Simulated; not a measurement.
# Sr3AgIrO6 (R-3c): the volume at zero pressure, part 3 of 3

Where does the pressure of Sr3AgIrO6 (R-3c) vanish?

DFT r²SCAN, scalar-relativistic, plane waves, PAW.

## Step 4: Next volume, run 3

input.yaml reads:

```yaml
crystal:
  lattice:
    - [4.7885299384, 2.764659049, 3.9983654837]
    - [-4.7885299384, 2.764659049, 3.9983654837]
    - [0.0, -5.5293180979, 3.9983654837]
  atoms:
    - { symbol: Ir, position: [1.0, 0.0, 0.0], spin: 0.87 }
    - { symbol: Ir, position: [0.5, 0.5, 0.5], spin: 0.87 }
    - { symbol: O, position: [0.9259969909, 0.0606969185, 0.7256260356] }
    - { symbol: O, position: [0.0740030091, 0.9393030815, 0.2743739644] }
    - { symbol: O, position: [0.7256260356, 0.9259969909, 0.0606969185] }
    - { symbol: O, position: [0.2743739644, 0.0740030091, 0.9393030815] }
    - { symbol: O, position: [0.0606969185, 0.7256260356, 0.9259969909] }
    - { symbol: O, position: [0.9393030815, 0.2743739644, 0.0740030091] }
    - { symbol: O, position: [0.7743739644, 0.4393030815, 0.5740030091] }
    - { symbol: O, position: [0.2256260356, 0.5606969185, 0.4259969909] }
    - { symbol: O, position: [0.4393030815, 0.5740030091, 0.7743739644] }
    - { symbol: O, position: [0.5606969185, 0.4259969909, 0.2256260356] }
    - { symbol: O, position: [0.5740030091, 0.7743739644, 0.4393030815] }
    - { symbol: O, position: [0.4259969909, 0.2256260356, 0.5606969185] }
    - { symbol: Sr, position: [0.1055221648, 0.3944778352, 0.75] }
    - { symbol: Sr, position: [0.8944778352, 0.6055221648, 0.25] }
    - { symbol: Sr, position: [0.75, 0.1055221648, 0.3944778352] }
    - { symbol: Sr, position: [0.25, 0.8944778352, 0.6055221648] }
    - { symbol: Sr, position: [0.3944778352, 0.75, 0.1055221648] }
    - { symbol: Sr, position: [0.6055221648, 0.25, 0.8944778352] }
    - { symbol: Ag, position: [0.75, 0.75, 0.75] }
    - { symbol: Ag, position: [0.25, 0.25, 0.25] }
basis:
  ecutwfc: 500
  ecutrho_ratio: 4
kpoints:
  mp_grid: { grid: [4, 4, 4] }
hamiltonian:
  xc: r2scan
scf:
  occupations: { method: gaussian, width: 0.05 }
output:
  forces: true
  stress: true
  eigenvalues: true
  populations: true
magnetization:
  spin_polarized: true
relax:
  f_tol: 0.01
  max_steps: 40
  cell: { stress_tol: 0.1, fix: [volume] }
```

The run is started by

```console
dft run input.yaml --threads 8 --pin off --max-ram 22528MiB --backend cpu --events-out ev --progress --plain --runs-dir out
```

Standard output, shortened:

```text
Warning: RAYON_NUM_THREADS=8 ignored (pool sized by the plan → 8); use --threads N
[...]
Pseudopotentials: kind: paw
Pseudopotential: Ir, paw, valence charge 17, recommended cutoff 500 eV (meta_gga), Ir.paw
Pseudopotential: O, paw, valence charge 6, recommended cutoff 500 eV (meta_gga), O.paw
Pseudopotential: Sr, paw, valence charge 10, recommended cutoff 500 eV (meta_gga), Sr.paw
[...]
     8      O      7.0544     0.1536
     9      O      7.0544     0.1536
    10      O      7.0544     0.1536
    11      O      7.0544     0.1536
    12      O      7.0544     0.1536
    13      O      7.0544     0.1536
    14     Sr      8.2930     0.0065
    15     Sr      8.2930     0.0065
    16     Sr      8.2930     0.0065
    17     Sr      8.2930     0.0065
    18     Sr      8.2930     0.0065
    19     Sr      8.2930     0.0065
    20     Ag     18.3891     0.0514
    21     Ag     18.3891     0.0514
  spilling = 0.009781 (of n_electrons = 204.000000)
```

Wall time 2.4 min (8 threads of Arm Neoverse V2, shared host); peak memory 3.3 GiB.

The steps of the relaxation:

```tsv
step	energy from step 1 (meV/atom)	largest force component (eV/Å)	pressure (GPa)	volume (Å³/atom)
1	0.0	0.140	-0.31	14.436
2	-0.3	0.008	-0.83	14.436
3	-0.4	0.005	-0.81	14.436
4	-0.4	0.005	-0.81	14.436
```

Step 1 is the start. Step 4 repeats the geometry before it on a plane-wave basis chosen anew for the final cell, which leaves the energy as it was. The run keeps the 12 symmetry operations that it found, so it can't reach a distortion that breaks them.

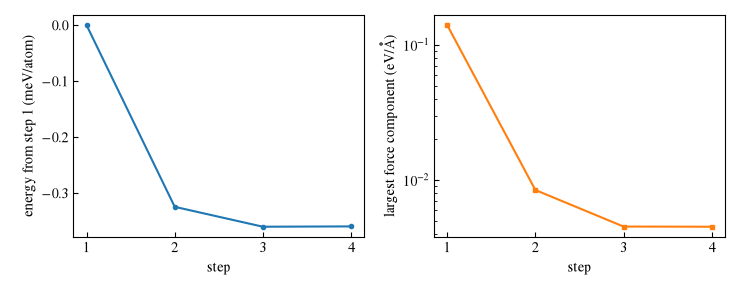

Energy (left) and largest force (right) by step.

Read off: volume 14.436 Å³/atom, pressure -0.81 GPa, no gap, moments in the atoms' spheres Ir 0.78; O 0.13; Ag 0.07 μB.

## Step 5: A new volume, run 4

input.yaml reads:

```yaml
crystal:
  lattice:
    - [4.7738868807, 2.7562048757, 3.9922016061]
    - [-4.7738868807, 2.7562048757, 3.9922016061]
    - [0.0, -5.5124097513, 3.9922016062]
  atoms:
    - { symbol: Ir, position: [1.0, 0.0, 0.0], spin: 0.86 }
    - { symbol: Ir, position: [0.5, 0.5, 0.5], spin: 0.86 }
    - { symbol: O, position: [0.9254353826, 0.0610217081, 0.7247129379] }
    - { symbol: O, position: [0.0745646174, 0.9389782919, 0.2752870621] }
    - { symbol: O, position: [0.7247129379, 0.9254353826, 0.0610217081] }
    - { symbol: O, position: [0.2752870621, 0.0745646174, 0.9389782919] }
    - { symbol: O, position: [0.0610217081, 0.7247129379, 0.9254353826] }
    - { symbol: O, position: [0.9389782919, 0.2752870621, 0.0745646174] }
    - { symbol: O, position: [0.7752870621, 0.4389782919, 0.5745646174] }
    - { symbol: O, position: [0.2247129379, 0.5610217081, 0.4254353826] }
    - { symbol: O, position: [0.4389782919, 0.5745646174, 0.7752870621] }
    - { symbol: O, position: [0.5610217081, 0.4254353826, 0.2247129379] }
    - { symbol: O, position: [0.5745646174, 0.7752870621, 0.4389782919] }
    - { symbol: O, position: [0.4254353826, 0.2247129379, 0.5610217081] }
    - { symbol: Sr, position: [0.1058892413, 0.3941107587, 0.75] }
    - { symbol: Sr, position: [0.8941107587, 0.6058892413, 0.25] }
    - { symbol: Sr, position: [0.75, 0.1058892413, 0.3941107587] }
    - { symbol: Sr, position: [0.25, 0.8941107587, 0.6058892413] }
    - { symbol: Sr, position: [0.3941107587, 0.75, 0.1058892413] }
    - { symbol: Sr, position: [0.6058892413, 0.25, 0.8941107587] }
    - { symbol: Ag, position: [0.75, 0.75, 0.75] }
    - { symbol: Ag, position: [0.25, 0.25, 0.25] }
basis:
  ecutwfc: 500
  ecutrho_ratio: 4
kpoints:
  mp_grid: { grid: [4, 4, 4] }
hamiltonian:
  xc: r2scan
scf:
  occupations: { method: gaussian, width: 0.05 }
output:
  forces: true
  stress: true
  eigenvalues: true
  populations: true
magnetization:
  spin_polarized: true
relax:
  f_tol: 0.01
  max_steps: 40
  cell: { stress_tol: 0.1, fix: [volume] }
```

The run is started by

```console
dft run input.yaml --threads 8 --pin off --max-ram 22528MiB --backend cpu --events-out ev --progress --plain --runs-dir out
```

Standard output, shortened:

```text
Warning: RAYON_NUM_THREADS=8 ignored (pool sized by the plan → 8); use --threads N
[...]
[... 4 set-up lines as earlier in the session ...]
[...]
     8      O      7.0545     0.1542
     9      O      7.0545     0.1542
    10      O      7.0545     0.1542
    11      O      7.0545     0.1542
    12      O      7.0545     0.1542
    13      O      7.0545     0.1542
    14     Sr      8.2924     0.0063
    15     Sr      8.2924     0.0063
    16     Sr      8.2924     0.0063
    17     Sr      8.2924     0.0063
    18     Sr      8.2924     0.0063
    19     Sr      8.2924     0.0063
    20     Ag     18.3852     0.0542
    21     Ag     18.3852     0.0542
  spilling = 0.009794 (of n_electrons = 204.000000)
```

Wall time 2.4 min (8 threads of Arm Neoverse V2, shared host); peak memory 3.3 GiB.

How the relaxation went:

```tsv
step	energy from step 1 (meV/atom)	largest force component (eV/Å)	pressure (GPa)	volume (Å³/atom)
1	0.0	0.064	0.23	14.326
2	-0.1	0.004	-0.02	14.326
3	-0.1	0.002	-0.02	14.326
4	-0.1	0.002	-0.02	14.326
```

Step 1 is the start. Step 4 repeats the geometry before it on a plane-wave basis chosen anew for the final cell, which leaves the energy as it was. The run keeps the 12 symmetry operations that it found, so it can't reach a distortion that breaks them.

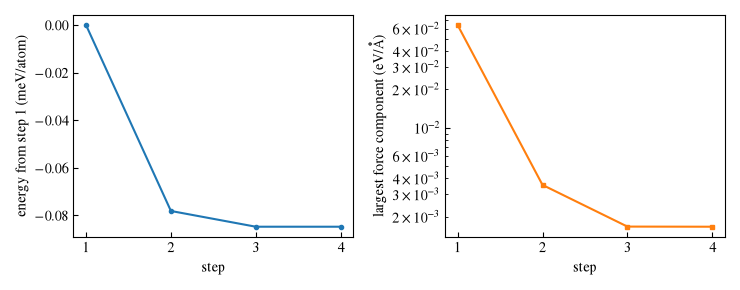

Energy and largest force along the relaxation.

In short: volume 14.326 Å³/atom, pressure -0.02 GPa, no gap, moments in the atoms' spheres Ir 0.78; O 0.13; Ag 0.08 μB.

## Step 6: The runs together

```tsv
run	functional	volume (Å³/atom)	pressure (GPa)	energy from the first of its functional (meV/atom)	k mesh
1	PBE	14.682	0.11	0.0	4×4×4
2	r2SCAN	14.682	-2.51	0.0	4×4×4
3	r2SCAN	14.436	-0.81	-2.5	4×4×4
4	r2SCAN	14.326	-0.02	-2.8	4×4×4
```

The functional changes along the chain: a cheaper one finds the volume first.

## Step 7: Results

The summary covers parts 1 to 3. Changes of volume or cell count from the first structure of part 1.

```
              quantity                                                                        value
                volume                                                               14.326 Å³/atom
              pressure                                                                    -0.02 GPa
     conventional cell  a = 9.547 Å, b = 9.547 Å, c = 11.978 Å, α = 90.00°, β = 90.00°, γ = 120.00°
       gap on the mesh                                                                 none (metal)
moments in the spheres                                                  Ir 0.78; O 0.13; Ag 0.08 μB
```

**Reading.** The volume went from 14.39 to 14.33 Å³/atom (-0.5 %), where 0.02 GPa is left. Only the order of the starting moments is followed; others weren't tried in this session. Spin–orbit coupling is left out, though the cell holds Ir; in elements this heavy it can shift levels and gaps by tenths of an eV.
